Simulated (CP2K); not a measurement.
# C2H6Si (vinylsilane): PBE/TZV2P-MOLOPT-PBE-GTH (core potential)

What is the energy change on altering one bond length of C2H6Si (vinylsilane) at PBE/TZV2P-MOLOPT-PBE-GTH (core potential)? 

The results are computed with CP2K 2026.2.

## (1) The structure to begin with

C2H6Si has 9 atoms, charge 0, and is taken as a singlet. SMILES: `C=C[SiH3]`. The coordinates come from a PBE0-D4/def2-TZVP relaxation.

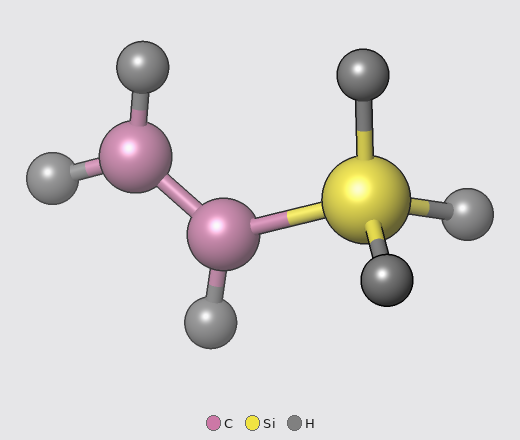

The structure, seen from a chosen angle (carbon pink, silicon yellow, hydrogen grey).

## (2) A single-point energy at PBE/TZV2P-MOLOPT-PBE-GTH (core potential)

The input, qs.inp:

```
&GLOBAL
   PROJECT_NAME qs
   RUN_TYPE ENERGY
   PRINT_LEVEL MEDIUM
&END GLOBAL
&FORCE_EVAL
   METHOD QUICKSTEP
   &DFT
      BASIS_SET_FILE_NAME BASIS_MOLOPT_UZH
      POTENTIAL_FILE_NAME POTENTIAL_UZH
      &QS
         METHOD GPW
         EPS_DEFAULT 1.0E-10
      &END QS
      &MGRID
         CUTOFF 400
         REL_CUTOFF 50
         NGRIDS 4
      &END MGRID
      &POISSON
         PERIODIC NONE
         POISSON_SOLVER MULTIPOLE
      &END POISSON
      &SCF
         SCF_GUESS ATOMIC
         EPS_SCF 1.0E-06
         MAX_SCF 50
         &OT
            MINIMIZER DIIS
            PRECONDITIONER FULL_SINGLE_INVERSE
         &END OT
         &OUTER_SCF
            EPS_SCF 1.0E-06
            MAX_SCF 8
         &END OUTER_SCF
      &END SCF
      &XC
         &XC_FUNCTIONAL PBE
         &END XC_FUNCTIONAL
      &END XC
      &PRINT
         &MOMENTS
            PERIODIC F
            REFERENCE COM
            MAX_MOMENT 1
         &END MOMENTS
         &MO_CUBES
            NLUMO 1
            NHOMO -1
            WRITE_CUBE F
         &END MO_CUBES
         &HIRSHFELD OFF
         &END HIRSHFELD
      &END PRINT
   &END DFT
   &SUBSYS
      &CELL
         ABC 10.1 10.8 10.7
         PERIODIC NONE
      &END CELL
      &COORD
         C      3.856750     6.337100     4.155300
         C      4.499150     6.179400     5.309200
         Si     5.131050     4.534900     5.903700
         H      3.664750     5.499900     3.489700
         H      3.493750     7.305500     3.822100
         H      4.659850     7.058900     5.931200
         H      6.606250     4.573000     6.097400
         H      4.793850     3.494500     4.896300
         H      4.517250     4.172600     7.210300
      &END COORD
      &KIND C
         BASIS_SET TZV2P-MOLOPT-PBE-GTH-q4
         POTENTIAL GTH-PBE-q4
      &END KIND
      &KIND Si
         BASIS_SET TZV2P-MOLOPT-PBE-GTH-q4
         POTENTIAL GTH-PBE-q4
      &END KIND
      &KIND H
         BASIS_SET TZV2P-MOLOPT-PBE-GTH-q1
         POTENTIAL GTH-PBE-q1
      &END KIND
   &END SUBSYS
&END FORCE_EVAL
```

Launch:

```
$ OMP_NUM_THREADS=1 cp2k.psmp -i qs.inp -o qs.out
```

The program printed:

```text
CP2K| version string:                                       CP2K version 2026.2
 CP2K| Input file name                                                    qs.inp

 GLOBAL| Basis set file name                                    BASIS_MOLOPT_UZH
 GLOBAL| Potential file name                                       POTENTIAL_UZH
 GLOBAL| Coordinate file name                                      __STD_INPUT__
 GLOBAL| Method name                                                        CP2K
 GLOBAL| Project name                                                         qs
 GLOBAL| Run type                                                         ENERGY
 GLOBAL| FFT library                                                       FFTW3
 GLOBAL| Diagonalization library                                       ScaLAPACK
 GLOBAL| Global print level                                               MEDIUM
 GLOBAL| Total number of message passing processes                             1
 GLOBAL| Number of threads for this process                                    1
 GLOBAL| CPU model name                                 Intel(R) Xeon(R) 6975P-C

 CELL| Volume [angstrom^3]:                                          1167.156000
 CELL| Vector a [angstrom]:      10.100     0.000     0.000   |a| =    10.100000
 CELL| Vector b [angstrom]:       0.000    10.800     0.000   |b| =    10.800000
 CELL| Vector c [angstrom]:       0.000     0.000    10.700   |c| =    10.700000
 CELL| Angle (b,c), alpha [degree]:                                    90.000000
 CELL| Angle (a,c), beta  [degree]:                                    90.000000
 CELL| Angle (a,b), gamma [degree]:                                    90.000000
 CELL| Numerically orthorhombic:                                             YES
 CELL| Periodicity                                                          NONE

 GENERATE|  Preliminary Number of Bonds generated:                             0
 GENERATE|  Achieved consistency in connectivity generation.

 PW_GRID| Information for grid number                                          1
 PW_GRID| Cutoff [a.u.]                                                     27.3
 PW_GRID| spherical cutoff:                                                   NO
 PW_GRID|   Bounds   1              0      49                Points:          50
 PW_GRID|   Bounds   2              0      49                Points:          50
 PW_GRID|   Bounds   3              0      49                Points:          50
 PW_GRID| Volume element (a.u.^3)  0.6301E-01     Volume (a.u.^3)      7876.3592
 PW_GRID| Grid span                                                    HALFSPACE

 DFT| Spin restricted Kohn-Sham (RKS) calculation                            RKS
 DFT| Multiplicity                                                             1
 DFT| Number of spin states                                                    1
 DFT| Charge                                                                   0
 DFT| Self-interaction correction (SIC)                                       NO
 DFT| Cutoffs: density                                              1.000000E-10
 DFT|          gradient                                             1.000000E-10
 DFT|          tau                                                  1.000000E-10
 DFT|          cutoff_smoothing_range                               0.000000E+00
 DFT| XC density smoothing                                                  NONE
 DFT| XC derivatives                                                          PW

 FUNCTIONAL| PBE:

 QS| Method:                                                                 GPW
 QS| Density plane wave grid type                        NON-SPHERICAL FULLSPACE
 QS| Number of grid levels:                                                    4
 QS| Density cutoff [a.u.]:                                                200.0
 QS| Multi grid cutoff [a.u.]: 1) grid level                               200.0
 QS|                           2) grid level                                66.7
 QS|                           3) grid level                                22.2
 QS|                           4) grid level                                 7.4
 QS| Grid level progression factor:                                          3.0
 QS| Relative density cutoff [a.u.]:                                        25.0
 QS| Interaction thresholds: eps_pgf_orb:                                1.0E-05
 QS|                         eps_filter_matrix:                          0.0E+00
 QS|                         eps_core_charge:                            1.0E-12
 QS|                         eps_rho_gspace:                             1.0E-10
 QS|                         eps_rho_rspace:                             1.0E-10
 QS|                         eps_gvg_rspace:                             1.0E-05
 QS|                         eps_ppl:                                    1.0E-02
 QS|                         eps_ppnl:                                   1.0E-07

 ATOMIC KIND INFORMATION

  1. Atomic kind: C                                     Number of atoms:       2

     Orbital Basis Set                                   TZV2P-MOLOPT-PBE-GTH-q4

       Number of orbital shell sets:                                           1
       Number of orbital shells:                                               9
       Number of primitive Cartesian functions:                                5
[... 142 lines left out ...]
  Step     Update method      Time    Convergence         Total energy    Change
[... 1 line left out ...]
  Decoupling Energy:                                               0.0104895883
[... 1 line left out ...]
  Decoupling Energy:                                               0.0008760402
[... 1 line left out ...]
  Decoupling Energy:                                               0.0003510442
[... 1 line left out ...]
  Decoupling Energy:                                               0.0000778708
[... 1 line left out ...]
  Decoupling Energy:                                               0.0000180141
[... 1 line left out ...]
  Decoupling Energy:                                               0.0000181987
[... 1 line left out ...]
  Decoupling Energy:                                               0.0000227800
[... 1 line left out ...]
  Decoupling Energy:                                               0.0000252494
[... 1 line left out ...]
  Decoupling Energy:                                               0.0000294157
[... 1 line left out ...]
  Decoupling Energy:                                               0.0000305894
[... 1 line left out ...]
  Decoupling Energy:                                               0.0000296022
[... 1 line left out ...]
  Decoupling Energy:                                               0.0000294058
[... 1 line left out ...]
  Decoupling Energy:                                               0.0000291213
[... 1 line left out ...]
  Decoupling Energy:                                               0.0000288689
[... 1 line left out ...]
  Decoupling Energy:                                               0.0000287157
[... 1 line left out ...]
  Decoupling Energy:                                               0.0000285185
[... 1 line left out ...]
  Decoupling Energy:                                               0.0000283225
[... 1 line left out ...]
  Decoupling Energy:                                               0.0000282675
[... 1 line left out ...]
  Decoupling Energy:                                               0.0000281251
[... 1 line left out ...]
  Decoupling Energy:                                               0.0000280802
[... 1 line left out ...]
  Decoupling Energy:                                               0.0000280262
[... 1 line left out ...]
  Decoupling Energy:                                               0.0000280023
    22 OT DIIS     0.80E-01    1.7     0.00002805       -18.8180278475 -4.31E-07
  Decoupling Energy:                                               0.0000279979
    23 OT DIIS     0.80E-01    1.6     0.00002098       -18.8180280320 -1.85E-07
  Decoupling Energy:                                               0.0000279982
    24 OT DIIS     0.80E-01    1.6     0.00001584       -18.8180281258 -9.38E-08
  Decoupling Energy:                                               0.0000279989
    25 OT DIIS     0.80E-01    1.5     0.00001199       -18.8180281794 -5.36E-08
  Decoupling Energy:                                               0.0000280074
    26 OT DIIS     0.80E-01    1.7     0.00000894       -18.8180282097 -3.03E-08
  Decoupling Energy:                                               0.0000280074
    27 OT DIIS     0.80E-01    1.6     0.00000657       -18.8180282273 -1.75E-08
  Decoupling Energy:                                               0.0000280129
    28 OT DIIS     0.80E-01    1.7     0.00000501       -18.8180282370 -9.74E-09
  Decoupling Energy:                                               0.0000280161
    29 OT DIIS     0.80E-01    1.6     0.00000373       -18.8180282436 -6.63E-09
  Decoupling Energy:                                               0.0000280190
    30 OT DIIS     0.80E-01    1.6     0.00000288       -18.8180282471 -3.44E-09
  Decoupling Energy:                                               0.0000280216
    31 OT DIIS     0.80E-01    1.6     0.00000226       -18.8180282491 -2.07E-09
  Decoupling Energy:                                               0.0000280232
    32 OT DIIS     0.80E-01    1.6     0.00000183       -18.8180282504 -1.21E-09
  Decoupling Energy:                                               0.0000280244
    33 OT DIIS     0.80E-01    1.5     0.00000151       -18.8180282512 -8.26E-10
  Decoupling Energy:                                               0.0000280259
    34 OT DIIS     0.80E-01    1.6     0.00000119       -18.8180282518 -6.25E-10
  Decoupling Energy:                                               0.0000280263
    35 OT DIIS     0.80E-01    1.6     0.00000091       -18.8180282522 -4.15E-10

  *** SCF run converged in    35 steps ***

  Electronic density on regular grids:        -18.0000000000        0.0000000000
  Core density on regular grids:               17.9999999982       -0.0000000018
  Total charge density on r-space grids:       -0.0000000018
  Total charge density g-space grids:          -0.0000000018

  Overlap energy of the core charge distribution:               0.00000203148266
  Self energy of the core charge distribution:                -45.35964950000895
  Core Hamiltonian energy:                                     13.44850630748228
  Hartree energy:                                              19.86436647427605
  Exchange-correlation energy:                                 -6.77125356545348

  Total energy:                                               -18.81802825222143

  outer SCF iter =    1 RMS gradient =   0.91E-06 energy =        -18.8180282522
  outer SCF loop converged in   1 iterations or   35 steps

 !-----------------------------------------------------------------------------!
                     Mulliken Population Analysis

 #  Atom  Element  Kind  Atomic population                           Net charge
       1     C        1          4.002808                             -0.002808
       2     C        1          3.978690                              0.021310
       3     Si       2          3.612905                              0.387095
[... 5 lines of this table left out ...]
       9     H        3          1.098507                             -0.098507
 # Total charge                             18.000000                 -0.000000

 !-----------------------------------------------------------------------------!

 ELECTRIC/MAGNETIC MOMENTS
  Reference Point [Bohr]              8.85239905     10.07524513     10.11177448
  Charges
    Electronic=    -18.00000000    Core=    18.00000000    Total=    -0.00000000
  Dipoles are based on the traditional operator.
  Dipole moment [Debye]
    X= -0.2799485E+00 Y=  0.6319479E+00 Z= -0.3090546E+00  Total=      0.7571288

  Eigenvalues of the occupied subspace spin            1
 ---------------------------------------------
      -0.69947501     -0.53327477     -0.47220583     -0.41231944
      -0.36378324     -0.31255716     -0.30242830     -0.28131898
      -0.25244012
 Fermi Energy [eV] :   -6.869245

  Using OT eigensolver for additional unoccupied orbitals spin            1
  Lowest Eigenvalues of the unoccupied subspace spin            1
 -----------------------------------------------------
 OT| Eigensolver reached convergence in 59 iterations
      -0.05352467

 HOMO - LUMO gap [eV] :    5.412765

 ENERGY| Total FORCE_EVAL ( QS ) energy [hartree]            -18.818028252221431

 MEMORY| Estimated peak process memory [MiB]                                 951

 -------------------------------------------------------------------------------
 ----                             MULTIGRID INFO                            ----
 -------------------------------------------------------------------------------
 count for grid        1:          16163          cutoff [a.u.]          200.00
 count for grid        2:          17743          cutoff [a.u.]           66.67
 count for grid        3:          11551          cutoff [a.u.]           22.22
 count for grid        4:           5218          cutoff [a.u.]            7.41
 total gridlevel count  :          50675

 -------------------------------------------------------------------------------
 -                                                                             -
 -                                T I M I N G                                  -
 -                                                                             -
 -------------------------------------------------------------------------------
 SUBROUTINE                       CALLS  ASD         SELF TIME        TOTAL TIME
                                MAXIMUM       AVERAGE  MAXIMUM  AVERAGE  MAXIMUM
 CP2K                                 1  1.0    0.100    0.100   58.103   58.103
 qs_energies                          1  2.0    0.000    0.000   57.625   57.625
 scf_env_do_scf                       1  3.0    0.000    0.000   56.959   56.959
 scf_env_do_scf_inner_loop           35  4.0    0.003    0.003   55.459   55.459
 qs_ks_update_qs_env                 36  5.0    0.000    0.000   48.125   48.125
 rebuild_ks_matrix                   35  6.0    0.000    0.000   48.121   48.121
 qs_ks_build_kohn_sham_matrix        35  7.0    0.007    0.007   48.121   48.121
 qs_vxc_create                       35  8.0    0.001    0.001   36.575   36.575
 xc_vxc_pw_create                    35  9.0    0.401    0.401   36.574   36.574
 fft_wrap_pw1pw2                    601 10.3    0.014    0.014   34.302   34.302
 fft_wrap_pw1pw2_200                388 11.8    4.165    4.165   33.605   33.605
 xc_pw_derive                       210 11.0    0.003    0.003   21.253   21.253
 xc_rho_set_and_dset_create          35 10.0    0.385    0.385   20.750   20.750
 fft3d_s                            602 12.3   15.267   15.267   15.279   15.279
 xc_pw_divergence                    35 10.0    0.002    0.002   15.194   15.194
 -------------------------------------------------------------------------------

 -------------------------------------------------------------------------------
```

Wall time 59 s (1 thread of Intel Xeon 6975P-C (Granite Rapids), shared host); peak memory 0.96 GiB.

(Part 1 of 2 ends here.)
